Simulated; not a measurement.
# HfH2Cl3OF: molecular dynamics (part 1 of 3)

System: HfH2Cl3OF.
Method: RKS PBE-D4/def2-SVP.

It belongs to a series of runs on one base structure; here: dynamics from the highest image of the converged band. Figures and captions count atoms from 1; the log counts them from 0 in places.

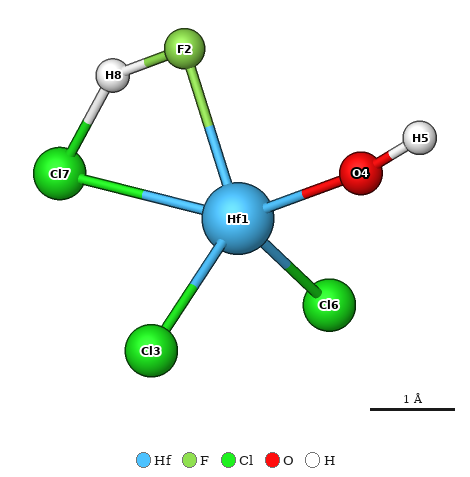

Figure 1. The input geometry (ball-and-stick view, seen at a tilt; atoms are numbered from 1 in the order of the input). Sticks mark near contacts. Bond lengths as drawn: Cl–H 1.56 Å, Cl–Hf 2.35 to 2.65 Å, F–H 1.17 Å, F–Hf 2.14 Å, Hf–O 1.90 Å and H–O 0.97 Å.

**Input**
```yaml
crystal:
  periodic: [false, false, false]
  atoms:
    - { symbol: Hf, position_ang: [0.150939, -0.365596, -0.12624] }
    - { symbol: F, position_ang: [-0.092123, -0.029958, 1.977459] }
    - { symbol: Cl, position_ang: [2.121723, 0.334054, -1.197402] }
    - { symbol: O, position_ang: [-1.001562, 1.123041, -0.388377] }
    - { symbol: H, position_ang: [-1.620914, 1.865188, -0.363102] }
    - { symbol: Cl, position_ang: [-0.952863, -2.010797, -1.395392] }
    - { symbol: Cl, position_ang: [1.317267, -2.160072, 1.43259] }
    - { symbol: H, position_ang: [0.551834, -0.994258, 2.134963] }
basis:
  gaussian: { orbitals: def2-SVP }
hamiltonian:
  xc: pbe
  dispersion: d4
md:
  timestep: 0.5
  n_steps: 200
  ensemble: nve
  temperature: 100.0
  initial_velocities: maxwell_boltzmann
  seed: 10026
```

Command:
```bash
dft run input.yaml --threads 4 --pin off --max-ram 5120MiB --backend cpu --events-out ev --progress --plain --runs-dir out
```

**The program's output**
```
Engine: dft, aarch64-unknown-linux-gnu
Functional definition: PBE
  parameter kappa = 0.804
  parameter beta = 0.06672455060314922
  exchange = pbe_x(kappa = kappa, mu = beta*pi^2/3)
  correlation = pbe_c(beta = beta)
1306 factors; their error is unknown
mean field evaluation 1: about -43637.1734 eV, gradient 6.6e1 eV
mean field evaluation 2: about -43511.8561 eV, gradient 2.3e2 eV
mean field evaluation 4: about -43644.3724 eV, gradient 1.7e1 eV
mean field evaluation 8: about -43645.0009 eV, gradient 1.4e-1 eV
mean field evaluation 16: about -43644.9002 eV, gradient 1.9e-3 eV
mean field -43644.90018840 eV, -1603.9204983479 hartree, gradient 6.3e-5 eV, S^2 0.000000; 0 other end points of the search recorded, 0 dependent functions left out
the calculation of the forces begins
reference -43644.90026921 eV, -1603.9205013176 hartree; 41, 41 occupied and 83, 83 virtual orbitals, 1306 factors
md step     0: t =     0.00 fs  T =   100.0 K  F+E_penalty+E_count = -43645.13943528 eV  E_kin = 0.077556 eV  conserved = -43645.06187928 eV  (29 SCF iters)
these checks for a lower state are left out or cut short: starts, cluster_reference, orbital_swaps, neighbouring_geometries, increment
1306 factors; their error is unknown
mean field -43644.89902274 eV, -1603.9204555104 hartree, gradient 1.2e-5 eV, S^2 0.000000; 0 other end points of the search recorded, 0 dependent functions left out
the calculation of the forces begins
reference -43644.89910356 eV, -1603.9204584809 hartree; 41, 41 occupied and 83, 83 virtual orbitals, 1306 factors
md step     1: t =     0.50 fs  T =    98.6 K  F+E_penalty+E_count = -43645.13833802 eV  E_kin = 0.076492 eV  conserved = -43645.06184572 eV  (32 SCF iters)
[... from here on the SCF iterations and repeated set-up lines of each step are left out, up to the last step ...]
md step     2: t =     1.00 fs  T =    95.1 K  F+E_penalty+E_count = -43645.13552872 eV  E_kin = 0.073773 eV  conserved = -43645.06175546 eV  (33 SCF iters)
md step     3: t =     1.50 fs  T =    91.2 K  F+E_penalty+E_count = -43645.13239951 eV  E_kin = 0.070743 eV  conserved = -43645.06165622 eV  (33 SCF iters)
md step     4: t =     2.00 fs  T =    88.8 K  F+E_penalty+E_count = -43645.13046669 eV  E_kin = 0.068860 eV  conserved = -43645.06160701 eV  (33 SCF iters)
md step     5: t =     2.50 fs  T =    88.8 K  F+E_penalty+E_count = -43645.13047911 eV  E_kin = 0.068841 eV  conserved = -43645.06163839 eV  (33 SCF iters)
md step     6: t =     3.00 fs  T =    90.6 K  F+E_penalty+E_count = -43645.13196053 eV  E_kin = 0.070231 eV  conserved = -43645.06172985 eV  (32 SCF iters)
md step     7: t =     3.50 fs  T =    92.4 K  F+E_penalty+E_count = -43645.13351629 eV  E_kin = 0.071691 eV  conserved = -43645.06182519 eV  (33 SCF iters)
md step     8: t =     4.00 fs  T =    92.6 K  F+E_penalty+E_count = -43645.13368014 eV  E_kin = 0.071809 eV  conserved = -43645.06187145 eV  (33 SCF iters)
md step     9: t =     4.50 fs  T =    90.1 K  F+E_penalty+E_count = -43645.13172542 eV  E_kin = 0.069876 eV  conserved = -43645.06184912 eV  (33 SCF iters)
md step    10: t =     5.00 fs  T =    85.4 K  F+E_penalty+E_count = -43645.12798128 eV  E_kin = 0.066206 eV  conserved = -43645.06177541 eV  (32 SCF iters)
md step    11: t =     5.50 fs  T =    79.8 K  F+E_penalty+E_count = -43645.12358358 eV  E_kin = 0.061895 eV  conserved = -43645.06168809 eV  (32 SCF iters)
md step    12: t =     6.00 fs  T =    75.1 K  F+E_penalty+E_count = -43645.11989375 eV  E_kin = 0.058268 eV  conserved = -43645.06162541 eV  (33 SCF iters)
md step    13: t =     6.50 fs  T =    72.6 K  F+E_penalty+E_count = -43645.11789528 eV  E_kin = 0.056283 eV  conserved = -43645.06161214 eV  (33 SCF iters)
md step    14: t =     7.00 fs  T =    72.4 K  F+E_penalty+E_count = -43645.11779706 eV  E_kin = 0.056144 eV  conserved = -43645.06165296 eV  (33 SCF iters)
md step    15: t =     7.50 fs  T =    73.8 K  F+E_penalty+E_count = -43645.11895824 eV  E_kin = 0.057227 eV  conserved = -43645.06173139 eV  (33 SCF iters)
md step    16: t =     8.00 fs  T =    75.2 K  F+E_penalty+E_count = -43645.12015279 eV  E_kin = 0.058339 eV  conserved = -43645.06181357 eV  (33 SCF iters)
md step    17: t =     8.50 fs  T =    75.1 K  F+E_penalty+E_count = -43645.12010498 eV  E_kin = 0.058245 eV  conserved = -43645.06185991 eV  (53 SCF iters)
md step    18: t =     9.00 fs  T =    72.6 K  F+E_penalty+E_count = -43645.11811309 eV  E_kin = 0.056272 eV  conserved = -43645.06184151 eV  (33 SCF iters)
md step    19: t =     9.50 fs  T =    68.0 K  F+E_penalty+E_count = -43645.11448160 eV  E_kin = 0.052721 eV  conserved = -43645.06176077 eV  (33 SCF iters)
md step    20: t =    10.00 fs  T =    62.9 K  F+E_penalty+E_count = -43645.11046483 eV  E_kin = 0.048807 eV  conserved = -43645.06165819 eV  (33 SCF iters)
md step    21: t =    10.50 fs  T =    59.4 K  F+E_penalty+E_count = -43645.10763666 eV  E_kin = 0.046043 eV  conserved = -43645.06159343 eV  (33 SCF iters)
md step    22: t =    11.00 fs  T =    58.5 K  F+E_penalty+E_count = -43645.10698479 eV  E_kin = 0.045378 eV  conserved = -43645.06160668 eV  (33 SCF iters)
md step    23: t =    11.50 fs  T =    60.1 K  F+E_penalty+E_count = -43645.10830766 eV  E_kin = 0.046618 eV  conserved = -43645.06168930 eV  (33 SCF iters)
md step    24: t =    12.00 fs  T =    62.6 K  F+E_penalty+E_count = -43645.11034339 eV  E_kin = 0.048553 eV  conserved = -43645.06179030 eV  (33 SCF iters)
md step    25: t =    12.50 fs  T =    64.1 K  F+E_penalty+E_count = -43645.11153585 eV  E_kin = 0.049683 eV  conserved = -43645.06185273 eV  (33 SCF iters)
md step    26: t =    13.00 fs  T =    63.3 K  F+E_penalty+E_count = -43645.11090474 eV  E_kin = 0.049057 eV  conserved = -43645.06184797 eV  (33 SCF iters)
md step    27: t =    13.50 fs  T =    60.2 K  F+E_penalty+E_count = -43645.10849913 eV  E_kin = 0.046714 eV  conserved = -43645.06178557 eV  (32 SCF iters)
md step    28: t =    14.00 fs  T =    56.2 K  F+E_penalty+E_count = -43645.10526896 eV  E_kin = 0.043569 eV  conserved = -43645.06170020 eV  (33 SCF iters)
md step    29: t =    14.50 fs  T =    52.7 K  F+E_penalty+E_count = -43645.10253658 eV  E_kin = 0.040905 eV  conserved = -43645.06163137 eV  (33 SCF iters)
md step    30: t =    15.00 fs  T =    51.3 K  F+E_penalty+E_count = -43645.10137677 eV  E_kin = 0.039769 eV  conserved = -43645.06160773 eV  (32 SCF iters)
md step    31: t =    15.50 fs  T =    52.2 K  F+E_penalty+E_count = -43645.10215950 eV  E_kin = 0.040521 eV  conserved = -43645.06163875 eV  (32 SCF iters)
md step    32: t =    16.00 fs  T =    55.0 K  F+E_penalty+E_count = -43645.10439630 eV  E_kin = 0.042683 eV  conserved = -43645.06171301 eV  (32 SCF iters)
md step    33: t =    16.50 fs  T =    58.2 K  F+E_penalty+E_count = -43645.10692795 eV  E_kin = 0.045128 eV  conserved = -43645.06180009 eV  (31 SCF iters)
md step    34: t =    17.00 fs  T =    60.0 K  F+E_penalty+E_count = -43645.10840828 eV  E_kin = 0.046548 eV  conserved = -43645.06185997 eV  (32 SCF iters)
md step    35: t =    17.50 fs  T =    59.4 K  F+E_penalty+E_count = -43645.10793070 eV  E_kin = 0.046071 eV  conserved = -43645.06185938 eV  (32 SCF iters)
md step    36: t =    18.00 fs  T =    56.4 K  F+E_penalty+E_count = -43645.10553389 eV  E_kin = 0.043742 eV  conserved = -43645.06179202 eV  (32 SCF iters)
md step    37: t =    18.50 fs  T =    52.3 K  F+E_penalty+E_count = -43645.10227886 eV  E_kin = 0.040589 eV  conserved = -43645.06169010 eV  (32 SCF iters)
md step    38: t =    19.00 fs  T =    49.2 K  F+E_penalty+E_count = -43645.09973990 eV  E_kin = 0.038128 eV  conserved = -43645.06161200 eV  (32 SCF iters)
md step    39: t =    19.50 fs  T =    48.4 K  F+E_penalty+E_count = -43645.09911342 eV  E_kin = 0.037507 eV  conserved = -43645.06160612 eV  (32 SCF iters)
md step    40: t =    20.00 fs  T =    50.0 K  F+E_penalty+E_count = -43645.10048911 eV  E_kin = 0.038813 eV  conserved = -43645.06167620 eV  (32 SCF iters)
md step    41: t =    20.50 fs  T =    52.9 K  F+E_penalty+E_count = -43645.10279364 eV  E_kin = 0.041015 eV  conserved = -43645.06177850 eV  (31 SCF iters)
md step    42: t =    21.00 fs  T =    54.9 K  F+E_penalty+E_count = -43645.10444769 eV  E_kin = 0.042594 eV  conserved = -43645.06185357 eV  (32 SCF iters)
md step    43: t =    21.50 fs  T =    54.7 K  F+E_penalty+E_count = -43645.10427094 eV  E_kin = 0.042407 eV  conserved = -43645.06186415 eV  (32 SCF iters)
md step    44: t =    22.00 fs  T =    51.9 K  F+E_penalty+E_count = -43645.10206634 eV  E_kin = 0.040255 eV  conserved = -43645.06181145 eV  (32 SCF iters)
md step    45: t =    22.50 fs  T =    47.6 K  F+E_penalty+E_count = -43645.09862216 eV  E_kin = 0.036896 eV  conserved = -43645.06172622 eV  (32 SCF iters)
md step    46: t =    23.00 fs  T =    43.3 K  F+E_penalty+E_count = -43645.09524880 eV  E_kin = 0.033600 eV  conserved = -43645.06164872 eV  (31 SCF iters)
md step    47: t =    23.50 fs  T =    40.7 K  F+E_penalty+E_count = -43645.09315088 eV  E_kin = 0.031540 eV  conserved = -43645.06161131 eV  (32 SCF iters)
md step    48: t =    24.00 fs  T =    40.3 K  F+E_penalty+E_count = -43645.09291289 eV  E_kin = 0.031284 eV  conserved = -43645.06162849 eV  (32 SCF iters)
md step    49: t =    24.50 fs  T =    42.0 K  F+E_penalty+E_count = -43645.09426636 eV  E_kin = 0.032573 eV  conserved = -43645.06169342 eV  (31 SCF iters)
md step    50: t =    25.00 fs  T =    44.4 K  F+E_penalty+E_count = -43645.09620038 eV  E_kin = 0.034421 eV  conserved = -43645.06177944 eV  (50 SCF iters)
md step    51: t =    25.50 fs  T =    45.8 K  F+E_penalty+E_count = -43645.09738806 eV  E_kin = 0.035541 eV  conserved = -43645.06184738 eV  (32 SCF iters)
md step    52: t =    26.00 fs  T =    45.1 K  F+E_penalty+E_count = -43645.09680240 eV  E_kin = 0.034942 eV  conserved = -43645.06186050 eV  (32 SCF iters)
md step    53: t =    26.50 fs  T =    41.9 K  F+E_penalty+E_count = -43645.09427860 eV  E_kin = 0.032474 eV  conserved = -43645.06180485 eV  (33 SCF iters)
md step    54: t =    27.00 fs  T =    37.4 K  F+E_penalty+E_count = -43645.09070920 eV  E_kin = 0.029005 eV  conserved = -43645.06170433 eV  (33 SCF iters)
md step    55: t =    27.50 fs  T =    33.6 K  F+E_penalty+E_count = -43645.08765835 eV  E_kin = 0.026044 eV  conserved = -43645.06161444 eV  (33 SCF iters)
md step    56: t =    28.00 fs  T =    32.1 K  F+E_penalty+E_count = -43645.08650936 eV  E_kin = 0.024920 eV  conserved = -43645.06158976 eV  (33 SCF iters)
md step    57: t =    28.50 fs  T =    33.5 K  F+E_penalty+E_count = -43645.08764067 eV  E_kin = 0.025995 eV  conserved = -43645.06164558 eV  (32 SCF iters)
md step    58: t =    29.00 fs  T =    36.7 K  F+E_penalty+E_count = -43645.09019698 eV  E_kin = 0.028450 eV  conserved = -43645.06174669 eV  (32 SCF iters)
md step    59: t =    29.50 fs  T =    39.7 K  F+E_penalty+E_count = -43645.09262102 eV  E_kin = 0.030789 eV  conserved = -43645.06183246 eV  (32 SCF iters)
md step    60: t =    30.00 fs  T =    40.9 K  F+E_penalty+E_count = -43645.09356740 eV  E_kin = 0.031709 eV  conserved = -43645.06185844 eV  (31 SCF iters)
md step    61: t =    30.50 fs  T =    39.7 K  F+E_penalty+E_count = -43645.09259797 eV  E_kin = 0.030780 eV  conserved = -43645.06181748 eV  (32 SCF iters)
md step    62: t =    31.00 fs  T =    36.8 K  F+E_penalty+E_count = -43645.09031245 eV  E_kin = 0.028577 eV  conserved = -43645.06173579 eV  (32 SCF iters)
md step    63: t =    31.50 fs  T =    33.9 K  F+E_penalty+E_count = -43645.08795903 eV  E_kin = 0.026305 eV  conserved = -43645.06165364 eV  (33 SCF iters)
md step    64: t =    32.00 fs  T =    32.5 K  F+E_penalty+E_count = -43645.08681040 eV  E_kin = 0.025204 eV  conserved = -43645.06160642 eV  (33 SCF iters)
md step    65: t =    32.50 fs  T =    33.5 K  F+E_penalty+E_count = -43645.08760292 eV  E_kin = 0.025990 eV  conserved = -43645.06161297 eV  (33 SCF iters)
md step    66: t =    33.00 fs  T =    36.8 K  F+E_penalty+E_count = -43645.09023400 eV  E_kin = 0.028563 eV  conserved = -43645.06167092 eV  (32 SCF iters)
md step    67: t =    33.50 fs  T =    41.3 K  F+E_penalty+E_count = -43645.09380059 eV  E_kin = 0.032043 eV  conserved = -43645.06175711 eV  (32 SCF iters)
md step    68: t =    34.00 fs  T =    45.3 K  F+E_penalty+E_count = -43645.09696935 eV  E_kin = 0.035136 eV  conserved = -43645.06183382 eV  (33 SCF iters)
md step    69: t =    34.50 fs  T =    47.3 K  F+E_penalty+E_count = -43645.09857287 eV  E_kin = 0.036711 eV  conserved = -43645.06186199 eV  (31 SCF iters)
md step    70: t =    35.00 fs  T =    46.9 K  F+E_penalty+E_count = -43645.09821076 eV  E_kin = 0.036389 eV  conserved = -43645.06182134 eV  (32 SCF iters)
md step    71: t =    35.50 fs  T =    44.9 K  F+E_penalty+E_count = -43645.09654470 eV  E_kin = 0.034817 eV  conserved = -43645.06172779 eV  (32 SCF iters)
md step    72: t =    36.00 fs  T =    43.1 K  F+E_penalty+E_count = -43645.09503341 eV  E_kin = 0.033401 eV  conserved = -43645.06163253 eV  (32 SCF iters)
md step    73: t =    36.50 fs  T =    43.3 K  F+E_penalty+E_count = -43645.09514256 eV  E_kin = 0.033549 eV  conserved = -43645.06159383 eV  (33 SCF iters)
md step    74: t =    37.00 fs  T =    46.2 K  F+E_penalty+E_count = -43645.09746372 eV  E_kin = 0.035827 eV  conserved = -43645.06163697 eV  (33 SCF iters)
md step    75: t =    37.50 fs  T =    51.1 K  F+E_penalty+E_count = -43645.10133596 eV  E_kin = 0.039601 eV  conserved = -43645.06173528 eV  (33 SCF iters)
md step    76: t =    38.00 fs  T =    56.0 K  F+E_penalty+E_count = -43645.10524580 eV  E_kin = 0.043416 eV  conserved = -43645.06183005 eV  (31 SCF iters)
md step    77: t =    38.50 fs  T =    59.1 K  F+E_penalty+E_count = -43645.10771578 eV  E_kin = 0.045845 eV  conserved = -43645.06187069 eV  (32 SCF iters)
md step    78: t =    39.00 fs  T =    59.6 K  F+E_penalty+E_count = -43645.10808609 eV  E_kin = 0.046244 eV  conserved = -43645.06184226 eV  (32 SCF iters)
md step    79: t =    39.50 fs  T =    58.0 K  F+E_penalty+E_count = -43645.10676400 eV  E_kin = 0.044998 eV  conserved = -43645.06176580 eV  (31 SCF iters)
md step    80: t =    40.00 fs  T =    55.7 K  F+E_penalty+E_count = -43645.10491644 eV  E_kin = 0.043236 eV  conserved = -43645.06168056 eV  (32 SCF iters)
md step    81: t =    40.50 fs  T =    54.5 K  F+E_penalty+E_count = -43645.10386453 eV  E_kin = 0.042241 eV  conserved = -43645.06162398 eV  (32 SCF iters)
md step    82: t =    41.00 fs  T =    55.3 K  F+E_penalty+E_count = -43645.10449020 eV  E_kin = 0.042871 eV  conserved = -43645.06161897 eV  (51 SCF iters)
md step    83: t =    41.50 fs  T =    58.3 K  F+E_penalty+E_count = -43645.10687202 eV  E_kin = 0.045205 eV  conserved = -43645.06166730 eV  (31 SCF iters)
md step    84: t =    42.00 fs  T =    62.5 K  F+E_penalty+E_count = -43645.11025471 eV  E_kin = 0.048505 eV  conserved = -43645.06174970 eV  (32 SCF iters)
md step    85: t =    42.50 fs  T =    66.4 K  F+E_penalty+E_count = -43645.11335797 eV  E_kin = 0.051527 eV  conserved = -43645.06183059 eV  (32 SCF iters)
md step    86: t =    43.00 fs  T =    68.4 K  F+E_penalty+E_count = -43645.11494007 eV  E_kin = 0.053070 eV  conserved = -43645.06186992 eV  (32 SCF iters)
md step    87: t =    43.50 fs  T =    67.8 K  F+E_penalty+E_count = -43645.11441873 eV  E_kin = 0.052577 eV  conserved = -43645.06184214 eV  (31 SCF iters)
md step    88: t =    44.00 fs  T =    65.1 K  F+E_penalty+E_count = -43645.11225096 eV  E_kin = 0.050496 eV  conserved = -43645.06175520 eV  (32 SCF iters)
md step    89: t =    44.50 fs  T =    62.1 K  F+E_penalty+E_count = -43645.10979091 eV  E_kin = 0.048136 eV  conserved = -43645.06165445 eV  (32 SCF iters)
md step    90: t =    45.00 fs  T =    60.6 K  F+E_penalty+E_count = -43645.10858662 eV  E_kin = 0.046987 eV  conserved = -43645.06159958 eV  (32 SCF iters)
md step    91: t =    45.50 fs  T =    61.7 K  F+E_penalty+E_count = -43645.10947471 eV  E_kin = 0.047849 eV  conserved = -43645.06162524 eV  (32 SCF iters)
md step    92: t =    46.00 fs  T =    64.9 K  F+E_penalty+E_count = -43645.11206391 eV  E_kin = 0.050349 eV  conserved = -43645.06171464 eV  (32 SCF iters)
md step    93: t =    46.50 fs  T =    68.6 K  F+E_penalty+E_count = -43645.11498242 eV  E_kin = 0.053169 eV  conserved = -43645.06181333 eV  (32 SCF iters)
md step    94: t =    47.00 fs  T =    70.7 K  F+E_penalty+E_count = -43645.11670423 eV  E_kin = 0.054838 eV  conserved = -43645.06186621 eV  (32 SCF iters)
md step    95: t =    47.50 fs  T =    70.3 K  F+E_penalty+E_count = -43645.11639165 eV  E_kin = 0.054541 eV  conserved = -43645.06185035 eV  (32 SCF iters)
md step    96: t =    48.00 fs  T =    67.7 K  F+E_penalty+E_count = -43645.11426415 eV  E_kin = 0.052484 eV  conserved = -43645.06178040 eV  (33 SCF iters)
md step    97: t =    48.50 fs  T =    64.1 K  F+E_penalty+E_count = -43645.11139049 eV  E_kin = 0.049697 eV  conserved = -43645.06169337 eV  (33 SCF iters)
md step    98: t =    49.00 fs  T =    61.2 K  F+E_penalty+E_count = -43645.10912157 eV  E_kin = 0.047493 eV  conserved = -43645.06162819 eV  (33 SCF iters)
md step    99: t =    49.50 fs  T =    60.4 K  F+E_penalty+E_count = -43645.10847725 eV  E_kin = 0.046866 eV  conserved = -43645.06161128 eV  (33 SCF iters)
md step   100: t =    50.00 fs  T =    62.0 K  F+E_penalty+E_count = -43645.10972523 eV  E_kin = 0.048076 eV  conserved = -43645.06164874 eV  (33 SCF iters)
md step   101: t =    50.50 fs  T =    65.2 K  F+E_penalty+E_count = -43645.11227828 eV  E_kin = 0.050552 eV  conserved = -43645.06172588 eV  (33 SCF iters)
md step   102: t =    51.00 fs  T =    68.5 K  F+E_penalty+E_count = -43645.11493209 eV  E_kin = 0.053122 eV  conserved = -43645.06181035 eV  (32 SCF iters)
md step   103: t =    51.50 fs  T =    70.3 K  F+E_penalty+E_count = -43645.11638199 eV  E_kin = 0.054520 eV  conserved = -43645.06186174 eV  (33 SCF iters)
md step   104: t =    52.00 fs  T =    69.6 K  F+E_penalty+E_count = -43645.11585037 eV  E_kin = 0.054001 eV  conserved = -43645.06184985 eV  (33 SCF iters)
md step   105: t =    52.50 fs  T =    66.8 K  F+E_penalty+E_count = -43645.11354401 eV  E_kin = 0.051770 eV  conserved = -43645.06177403 eV  (33 SCF iters)
md step   106: t =    53.00 fs  T =    63.1 K  F+E_penalty+E_count = -43645.11064475 eV  E_kin = 0.048973 eV  conserved = -43645.06167194 eV  (32 SCF iters)
```

Time and hardware: the PBE-D4/def2-SVP dynamics run behind this (8 atoms in its input) needed 5.5 min of wall time on 4 threads of Arm Neoverse V2, with a peak memory of 0.18 GiB. The host was shared, so the time is rough. The program was a development build.
